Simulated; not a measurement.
## BH2ClF2: molecular dynamics (part 1 of 3)

BH2ClF2, computed with RKS PBE0-D4/def2-SVPD.

It belongs to a series of runs on one base structure; here: dynamics from the highest image of the converged band. Figures and captions count atoms from 1; the log counts them from 0 in places.

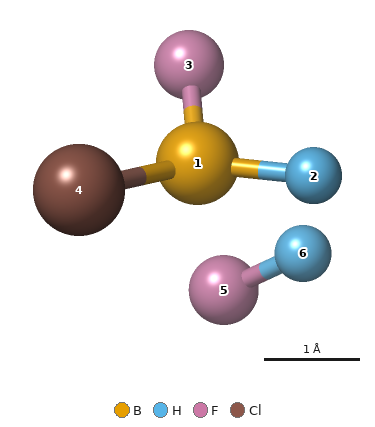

*The structure as given in the input (ball-and-stick view, seen at a tilt; atoms are numbered from 1 in the order of the input).*

Bond lengths as drawn: B–Cl 1.77 Å, B–F 1.33 Å, B–H 1.33 Å and F–H 1.15 Å.

### The input
```yaml
crystal:
  periodic: [false, false, false]
  atoms:
    - { symbol: B, position_ang: [-0.084902, -0.229027, 0.024998] }
    - { symbol: H, position_ang: [-0.087608, 0.291257, 1.248552] }
    - { symbol: F, position_ang: [1.055546, 0.0016, -0.612243] }
    - { symbol: Cl, position_ang: [-1.632234, 0.024097, -0.792322] }
    - { symbol: F, position_ang: [-0.013582, -1.695208, 0.701061] }
    - { symbol: H, position_ang: [-0.02952, -0.775617, 1.390353] }
basis:
  gaussian: { orbitals: def2-SVPD }
hamiltonian:
  xc: pbe0
  dispersion: d4
md:
  timestep: 0.5
  n_steps: 200
  ensemble: nve
  temperature: 300.0
  initial_velocities: maxwell_boltzmann
  seed: 5970
```

Launch command:
```bash
dft run input.yaml --threads 2 --pin off --max-ram 3072MiB --backend cpu --events-out ev --progress --plain --runs-dir out
```

### Log
```
Engine: dft, aarch64-unknown-linux-gnu
Functional definition: PBE0
  parameter a = 0.25
  parameter kappa = 0.804
  parameter beta = 0.06672455060314922
  exchange = (1 - a)*pbe_x(kappa = kappa, mu = beta*pi^2/3) + a*exact_x
  correlation = pbe_c(beta = beta)
943 factors; their error is unknown
mean field evaluation 1: about -18646.7325 eV, gradient 3.3e1 eV
mean field evaluation 2: about -18644.8139 eV, gradient 5.0e1 eV
mean field evaluation 4: about -18648.4392 eV, gradient 1.2e0 eV
mean field evaluation 8: about -18648.5550 eV, gradient 1.8e-2 eV
mean field -18648.55495323 eV, -685.3217540868 hartree, gradient 2.8e-5 eV, S^2 0.000000; 0 other end points of the search recorded, 0 dependent functions left out
the calculation of the forces begins
reference -18648.55498738 eV, -685.3217553417 hartree; 21, 21 occupied and 88, 88 virtual orbitals, 943 factors
md step     0: t =     0.00 fs  T =   300.0 K  F+E_penalty+E_count = -18648.62852617 eV  E_kin = 0.155112 eV  conserved = -18648.47341417 eV  (25 SCF iters)
these checks for a lower state are left out or cut short: starts, cluster_reference, orbital_swaps, neighbouring_geometries, increment
943 factors; their error is unknown
mean field evaluation 16: about -18648.4377 eV, gradient 1.2e0 eV
mean field -18648.55312253 eV, -685.3216868096 hartree, gradient 7.5e-6 eV, S^2 0.000000; 0 other end points of the search recorded, 0 dependent functions left out
the calculation of the forces begins
reference -18648.55315666 eV, -685.3216880640 hartree; 21, 21 occupied and 88, 88 virtual orbitals, 943 factors
md step     1: t =     0.50 fs  T =   296.7 K  F+E_penalty+E_count = -18648.62675510 eV  E_kin = 0.153383 eV  conserved = -18648.47337184 eV  (31 SCF iters, 3 dispersion substeps)
[... from here on the SCF iterations and repeated set-up lines of each step are left out, up to the last step ...]
md step     2: t =     1.00 fs  T =   287.4 K  F+E_penalty+E_count = -18648.62188679 eV  E_kin = 0.148575 eV  conserved = -18648.47331136 eV  (32 SCF iters, 3 dispersion substeps)
md step     3: t =     1.50 fs  T =   273.8 K  F+E_penalty+E_count = -18648.61479525 eV  E_kin = 0.141554 eV  conserved = -18648.47324128 eV  (31 SCF iters, 3 dispersion substeps)
md step     4: t =     2.00 fs  T =   257.9 K  F+E_penalty+E_count = -18648.60651883 eV  E_kin = 0.133349 eV  conserved = -18648.47316983 eV  (31 SCF iters, 3 dispersion substeps)
md step     5: t =     2.50 fs  T =   241.8 K  F+E_penalty+E_count = -18648.59813748 eV  E_kin = 0.125034 eV  conserved = -18648.47310371 eV  (31 SCF iters, 3 dispersion substeps)
md step     6: t =     3.00 fs  T =   227.5 K  F+E_penalty+E_count = -18648.59066252 eV  E_kin = 0.117614 eV  conserved = -18648.47304850 eV  (32 SCF iters, 3 dispersion substeps)
md step     7: t =     3.50 fs  T =   216.5 K  F+E_penalty+E_count = -18648.58494259 eV  E_kin = 0.111934 eV  conserved = -18648.47300844 eV  (31 SCF iters, 3 dispersion substeps)
md step     8: t =     4.00 fs  T =   210.0 K  F+E_penalty+E_count = -18648.58159010 eV  E_kin = 0.108603 eV  conserved = -18648.47298679 eV  (32 SCF iters, 3 dispersion substeps)
md step     9: t =     4.50 fs  T =   208.8 K  F+E_penalty+E_count = -18648.58092904 eV  E_kin = 0.107944 eV  conserved = -18648.47298532 eV  (31 SCF iters, 3 dispersion substeps)
md step    10: t =     5.00 fs  T =   212.7 K  F+E_penalty+E_count = -18648.58297155 eV  E_kin = 0.109967 eV  conserved = -18648.47300427 eV  (31 SCF iters, 3 dispersion substeps)
md step    11: t =     5.50 fs  T =   221.2 K  F+E_penalty+E_count = -18648.58743483 eV  E_kin = 0.114393 eV  conserved = -18648.47304206 eV  (31 SCF iters, 3 dispersion substeps)
md step    12: t =     6.00 fs  T =   233.5 K  F+E_penalty+E_count = -18648.59381089 eV  E_kin = 0.120717 eV  conserved = -18648.47309413 eV  (31 SCF iters, 3 dispersion substeps)
md step    13: t =     6.50 fs  T =   248.2 K  F+E_penalty+E_count = -18648.60147678 eV  E_kin = 0.128323 eV  conserved = -18648.47315333 eV  (31 SCF iters, 3 dispersion substeps)
md step    14: t =     7.00 fs  T =   264.2 K  F+E_penalty+E_count = -18648.60979099 eV  E_kin = 0.136582 eV  conserved = -18648.47320862 eV  (30 SCF iters, 3 dispersion substeps)
md step    15: t =     7.50 fs  T =   280.4 K  F+E_penalty+E_count = -18648.61819960 eV  E_kin = 0.144959 eV  conserved = -18648.47324100 eV  (30 SCF iters, 3 dispersion substeps)
md step    16: t =     8.00 fs  T =   296.4 K  F+E_penalty+E_count = -18648.62649841 eV  E_kin = 0.153272 eV  conserved = -18648.47322614 eV  (25 SCF iters, 3 dispersion substeps)
md step    17: t =     8.50 fs  T =   313.5 K  F+E_penalty+E_count = -18648.63522302 eV  E_kin = 0.162075 eV  conserved = -18648.47314755 eV  (29 SCF iters, 3 dispersion substeps)
md step    18: t =     9.00 fs  T =   334.3 K  F+E_penalty+E_count = -18648.64588601 eV  E_kin = 0.172872 eV  conserved = -18648.47301388 eV  (28 SCF iters, 3 dispersion substeps)
md step    19: t =     9.50 fs  T =   363.5 K  F+E_penalty+E_count = -18648.66078753 eV  E_kin = 0.187918 eV  conserved = -18648.47286918 eV  (29 SCF iters, 3 dispersion substeps)
md step    20: t =    10.00 fs  T =   405.2 K  F+E_penalty+E_count = -18648.68229923 eV  E_kin = 0.209519 eV  conserved = -18648.47278007 eV  (29 SCF iters, 3 dispersion substeps)
md step    21: t =    10.50 fs  T =   462.4 K  F+E_penalty+E_count = -18648.71185096 eV  E_kin = 0.239054 eV  conserved = -18648.47279697 eV  (29 SCF iters, 3 dispersion substeps)
md step    22: t =    11.00 fs  T =   534.4 K  F+E_penalty+E_count = -18648.74919886 eV  E_kin = 0.276284 eV  conserved = -18648.47291466 eV  (28 SCF iters, 3 dispersion substeps)
md step    23: t =    11.50 fs  T =   617.9 K  F+E_penalty+E_count = -18648.79253345 eV  E_kin = 0.319463 eV  conserved = -18648.47307014 eV  (30 SCF iters, 3 dispersion substeps)
md step    24: t =    12.00 fs  T =   708.4 K  F+E_penalty+E_count = -18648.83944819 eV  E_kin = 0.366266 eV  conserved = -18648.47318241 eV  (28 SCF iters, 3 dispersion substeps)
md step    25: t =    12.50 fs  T =   802.6 K  F+E_penalty+E_count = -18648.88818803 eV  E_kin = 0.414988 eV  conserved = -18648.47319967 eV  (28 SCF iters, 3 dispersion substeps)
md step    26: t =    13.00 fs  T =   900.0 K  F+E_penalty+E_count = -18648.93847353 eV  E_kin = 0.465354 eV  conserved = -18648.47311989 eV  (28 SCF iters, 3 dispersion substeps)
md step    27: t =    13.50 fs  T =  1003.0 K  F+E_penalty+E_count = -18648.99155921 eV  E_kin = 0.518577 eV  conserved = -18648.47298213 eV  (28 SCF iters, 3 dispersion substeps)
md step    28: t =    14.00 fs  T =  1115.6 K  F+E_penalty+E_count = -18649.04962973 eV  E_kin = 0.576785 eV  conserved = -18648.47284469 eV  (29 SCF iters, 3 dispersion substeps)
md step    29: t =    14.50 fs  T =  1241.9 K  F+E_penalty+E_count = -18649.11488752 eV  E_kin = 0.642122 eV  conserved = -18648.47276513 eV  (29 SCF iters, 3 dispersion substeps)
md step    30: t =    15.00 fs  T =  1384.6 K  F+E_penalty+E_count = -18649.18867840 eV  E_kin = 0.715888 eV  conserved = -18648.47279084 eV  (29 SCF iters, 3 dispersion substeps)
md step    31: t =    15.50 fs  T =  1543.1 K  F+E_penalty+E_count = -18649.27080166 eV  E_kin = 0.797851 eV  conserved = -18648.47295072 eV  (29 SCF iters, 3 dispersion substeps)
md step    32: t =    16.00 fs  T =  1713.3 K  F+E_penalty+E_count = -18649.35908468 eV  E_kin = 0.885849 eV  conserved = -18648.47323574 eV  (29 SCF iters, 3 dispersion substeps)
md step    33: t =    16.50 fs  T =  1887.6 K  F+E_penalty+E_count = -18649.44952361 eV  E_kin = 0.975951 eV  conserved = -18648.47357239 eV  (29 SCF iters, 3 dispersion substeps)
md step    34: t =    17.00 fs  T =  2057.1 K  F+E_penalty+E_count = -18649.53742042 eV  E_kin = 1.063599 eV  conserved = -18648.47382132 eV  (25 SCF iters, 3 dispersion substeps)
md step    35: t =    17.50 fs  T =  2215.7 K  F+E_penalty+E_count = -18649.61943962 eV  E_kin = 1.145593 eV  conserved = -18648.47384632 eV  (29 SCF iters, 3 dispersion substeps)
md step    36: t =    18.00 fs  T =  2363.1 K  F+E_penalty+E_count = -18649.69545333 eV  E_kin = 1.221804 eV  conserved = -18648.47364959 eV  (29 SCF iters, 3 dispersion substeps)
md step    37: t =    18.50 fs  T =  2504.4 K  F+E_penalty+E_count = -18649.76834708 eV  E_kin = 1.294889 eV  conserved = -18648.47345797 eV  (29 SCF iters, 3 dispersion substeps)
md step    38: t =    19.00 fs  T =  2644.4 K  F+E_penalty+E_count = -18649.84081965 eV  E_kin = 1.367249 eV  conserved = -18648.47357037 eV  (29 SCF iters, 3 dispersion substeps)
md step    39: t =    19.50 fs  T =  2779.7 K  F+E_penalty+E_count = -18649.91127956 eV  E_kin = 1.437230 eV  conserved = -18648.47404940 eV  (29 SCF iters, 3 dispersion substeps)
md step    40: t =    20.00 fs  T =  2898.1 K  F+E_penalty+E_count = -18649.97305896 eV  E_kin = 1.498428 eV  conserved = -18648.47463059 eV  (28 SCF iters, 3 dispersion substeps)
md step    41: t =    20.50 fs  T =  2984.7 K  F+E_penalty+E_count = -18650.01817688 eV  E_kin = 1.543186 eV  conserved = -18648.47499081 eV  (29 SCF iters, 3 dispersion substeps)
md step    42: t =    21.00 fs  T =  3030.7 K  F+E_penalty+E_count = -18650.04201469 eV  E_kin = 1.567000 eV  conserved = -18648.47501436 eV  (30 SCF iters, 3 dispersion substeps)
md step    43: t =    21.50 fs  T =  3037.1 K  F+E_penalty+E_count = -18650.04510412 eV  E_kin = 1.570309 eV  conserved = -18648.47479509 eV  (30 SCF iters, 3 dispersion substeps)
md step    44: t =    22.00 fs  T =  3011.9 K  F+E_penalty+E_count = -18650.03175835 eV  E_kin = 1.557265 eV  conserved = -18648.47449292 eV  (29 SCF iters, 3 dispersion substeps)
md step    45: t =    22.50 fs  T =  2965.6 K  F+E_penalty+E_count = -18650.00756672 eV  E_kin = 1.533343 eV  conserved = -18648.47422350 eV  (29 SCF iters, 3 dispersion substeps)
md step    46: t =    23.00 fs  T =  2907.9 K  F+E_penalty+E_count = -18649.97753323 eV  E_kin = 1.503498 eV  conserved = -18648.47403533 eV  (29 SCF iters, 3 dispersion substeps)
md step    47: t =    23.50 fs  T =  2845.7 K  F+E_penalty+E_count = -18649.94528160 eV  E_kin = 1.471351 eV  conserved = -18648.47393095 eV  (29 SCF iters, 3 dispersion substeps)
md step    48: t =    24.00 fs  T =  2783.3 K  F+E_penalty+E_count = -18649.91294950 eV  E_kin = 1.439080 eV  conserved = -18648.47386951 eV  (29 SCF iters, 3 dispersion substeps)
md step    49: t =    24.50 fs  T =  2723.2 K  F+E_penalty+E_count = -18649.88176513 eV  E_kin = 1.408014 eV  conserved = -18648.47375148 eV  (27 SCF iters, 3 dispersion substeps)
md step    50: t =    25.00 fs  T =  2669.4 K  F+E_penalty+E_count = -18649.85362856 eV  E_kin = 1.380186 eV  conserved = -18648.47344278 eV  (28 SCF iters, 3 dispersion substeps)
md step    51: t =    25.50 fs  T =  2631.0 K  F+E_penalty+E_count = -18649.83320545 eV  E_kin = 1.360316 eV  conserved = -18648.47288918 eV  (28 SCF iters, 3 dispersion substeps)
md step    52: t =    26.00 fs  T =  2623.4 K  F+E_penalty+E_count = -18649.82865872 eV  E_kin = 1.356383 eV  conserved = -18648.47227620 eV  (26 SCF iters, 3 dispersion substeps)
md step    53: t =    26.50 fs  T =  2662.8 K  F+E_penalty+E_count = -18649.84880624 eV  E_kin = 1.376791 eV  conserved = -18648.47201539 eV  (28 SCF iters, 3 dispersion substeps)
md step    54: t =    27.00 fs  T =  2755.6 K  F+E_penalty+E_count = -18649.89717254 eV  E_kin = 1.424765 eV  conserved = -18648.47240747 eV  (28 SCF iters, 3 dispersion substeps)
md step    55: t =    27.50 fs  T =  2890.5 K  F+E_penalty+E_count = -18649.96778937 eV  E_kin = 1.494490 eV  conserved = -18648.47329911 eV  (28 SCF iters, 3 dispersion substeps)
md step    56: t =    28.00 fs  T =  3042.6 K  F+E_penalty+E_count = -18650.04738577 eV  E_kin = 1.573168 eV  conserved = -18648.47421817 eV  (28 SCF iters, 3 dispersion substeps)
md step    57: t =    28.50 fs  T =  3186.1 K  F+E_penalty+E_count = -18650.12214935 eV  E_kin = 1.647347 eV  conserved = -18648.47480229 eV  (29 SCF iters, 3 dispersion substeps)
md step    58: t =    29.00 fs  T =  3303.7 K  F+E_penalty+E_count = -18650.18312766 eV  E_kin = 1.708134 eV  conserved = -18648.47499364 eV  (29 SCF iters, 3 dispersion substeps)
md step    59: t =    29.50 fs  T =  3389.1 K  F+E_penalty+E_count = -18650.22724517 eV  E_kin = 1.752314 eV  conserved = -18648.47493158 eV  (29 SCF iters, 3 dispersion substeps)
md step    60: t =    30.00 fs  T =  3443.6 K  F+E_penalty+E_count = -18650.25524983 eV  E_kin = 1.780464 eV  conserved = -18648.47478599 eV  (28 SCF iters, 3 dispersion substeps)
md step    61: t =    30.50 fs  T =  3470.5 K  F+E_penalty+E_count = -18650.26907313 eV  E_kin = 1.794397 eV  conserved = -18648.47467595 eV  (29 SCF iters, 3 dispersion substeps)
md step    62: t =    31.00 fs  T =  3472.3 K  F+E_penalty+E_count = -18650.26998253 eV  E_kin = 1.795322 eV  conserved = -18648.47466053 eV  (29 SCF iters, 3 dispersion substeps)
md step    63: t =    31.50 fs  T =  3448.4 K  F+E_penalty+E_count = -18650.25769999 eV  E_kin = 1.782964 eV  conserved = -18648.47473649 eV  (29 SCF iters, 3 dispersion substeps)
md step    64: t =    32.00 fs  T =  3395.6 K  F+E_penalty+E_count = -18650.23049968 eV  E_kin = 1.755683 eV  conserved = -18648.47481645 eV  (30 SCF iters, 3 dispersion substeps)
md step    65: t =    32.50 fs  T =  3311.0 K  F+E_penalty+E_count = -18650.18665235 eV  E_kin = 1.711920 eV  conserved = -18648.47473266 eV  (29 SCF iters, 3 dispersion substeps)
md step    66: t =    33.00 fs  T =  3196.5 K  F+E_penalty+E_count = -18650.12707009 eV  E_kin = 1.652735 eV  conserved = -18648.47433486 eV  (30 SCF iters, 3 dispersion substeps)
md step    67: t =    33.50 fs  T =  3063.2 K  F+E_penalty+E_count = -18650.05749758 eV  E_kin = 1.583817 eV  conserved = -18648.47368023 eV  (29 SCF iters, 3 dispersion substeps)
md step    68: t =    34.00 fs  T =  2928.9 K  F+E_penalty+E_count = -18649.98750000 eV  E_kin = 1.514382 eV  conserved = -18648.47311759 eV  (30 SCF iters, 3 dispersion substeps)
md step    69: t =    34.50 fs  T =  2808.8 K  F+E_penalty+E_count = -18649.92529485 eV  E_kin = 1.452266 eV  conserved = -18648.47302911 eV  (30 SCF iters, 3 dispersion substeps)
md step    70: t =    35.00 fs  T =  2705.6 K  F+E_penalty+E_count = -18649.87229851 eV  E_kin = 1.398885 eV  conserved = -18648.47341380 eV  (26 SCF iters, 3 dispersion substeps)
md step    71: t =    35.50 fs  T =  2609.6 K  F+E_penalty+E_count = -18649.82313427 eV  E_kin = 1.349259 eV  conserved = -18648.47387502 eV  (30 SCF iters, 3 dispersion substeps)
md step    72: t =    36.00 fs  T =  2508.9 K  F+E_penalty+E_count = -18649.77126028 eV  E_kin = 1.297223 eV  conserved = -18648.47403741 eV  (28 SCF iters, 3 dispersion substeps)
md step    73: t =    36.50 fs  T =  2399.5 K  F+E_penalty+E_count = -18649.71448887 eV  E_kin = 1.240657 eV  conserved = -18648.47383148 eV  (28 SCF iters, 3 dispersion substeps)
md step    74: t =    37.00 fs  T =  2287.6 K  F+E_penalty+E_count = -18649.65618746 eV  E_kin = 1.182766 eV  conserved = -18648.47342185 eV  (28 SCF iters, 3 dispersion substeps)
md step    75: t =    37.50 fs  T =  2185.3 K  F+E_penalty+E_count = -18649.60287926 eV  E_kin = 1.129862 eV  conserved = -18648.47301737 eV  (28 SCF iters, 3 dispersion substeps)
md step    76: t =    38.00 fs  T =  2104.7 K  F+E_penalty+E_count = -18649.56098776 eV  E_kin = 1.088226 eV  conserved = -18648.47276206 eV  (28 SCF iters, 3 dispersion substeps)
md step    77: t =    38.50 fs  T =  2053.6 K  F+E_penalty+E_count = -18649.53453175 eV  E_kin = 1.061813 eV  conserved = -18648.47271859 eV  (29 SCF iters, 3 dispersion substeps)
md step    78: t =    39.00 fs  T =  2033.2 K  F+E_penalty+E_count = -18649.52412758 eV  E_kin = 1.051250 eV  conserved = -18648.47287785 eV  (28 SCF iters, 3 dispersion substeps)
md step    79: t =    39.50 fs  T =  2038.5 K  F+E_penalty+E_count = -18649.52714569 eV  E_kin = 1.053995 eV  conserved = -18648.47315065 eV  (29 SCF iters, 3 dispersion substeps)
md step    80: t =    40.00 fs  T =  2061.4 K  F+E_penalty+E_count = -18649.53916606 eV  E_kin = 1.065801 eV  conserved = -18648.47336510 eV  (28 SCF iters, 3 dispersion substeps)
md step    81: t =    40.50 fs  T =  2095.4 K  F+E_penalty+E_count = -18649.55671714 eV  E_kin = 1.083384 eV  conserved = -18648.47333356 eV  (28 SCF iters, 3 dispersion substeps)
md step    82: t =    41.00 fs  T =  2141.2 K  F+E_penalty+E_count = -18649.58010037 eV  E_kin = 1.107082 eV  conserved = -18648.47301849 eV  (29 SCF iters, 3 dispersion substeps)
md step    83: t =    41.50 fs  T =  2207.0 K  F+E_penalty+E_count = -18649.61378352 eV  E_kin = 1.141107 eV  conserved = -18648.47267635 eV  (29 SCF iters, 3 dispersion substeps)
md step    84: t =    42.00 fs  T =  2301.2 K  F+E_penalty+E_count = -18649.66254248 eV  E_kin = 1.189834 eV  conserved = -18648.47270873 eV  (29 SCF iters, 3 dispersion substeps)
md step    85: t =    42.50 fs  T =  2422.4 K  F+E_penalty+E_count = -18649.72570754 eV  E_kin = 1.252456 eV  conserved = -18648.47325138 eV  (28 SCF iters, 3 dispersion substeps)
md step    86: t =    43.00 fs  T =  2555.4 K  F+E_penalty+E_count = -18649.79527318 eV  E_kin = 1.321268 eV  conserved = -18648.47400555 eV  (29 SCF iters, 3 dispersion substeps)
md step    87: t =    43.50 fs  T =  2679.8 K  F+E_penalty+E_count = -18649.86014692 eV  E_kin = 1.385585 eV  conserved = -18648.47456202 eV  (29 SCF iters, 3 dispersion substeps)
```

Time and hardware: the PBE0-D4/def2-SVPD dynamics run behind this (6 atoms in its input) took 5.6 min on 2 threads of Arm Neoverse V1, with a peak memory of 0.21 GiB. The host was shared with other jobs. The program was a development build.
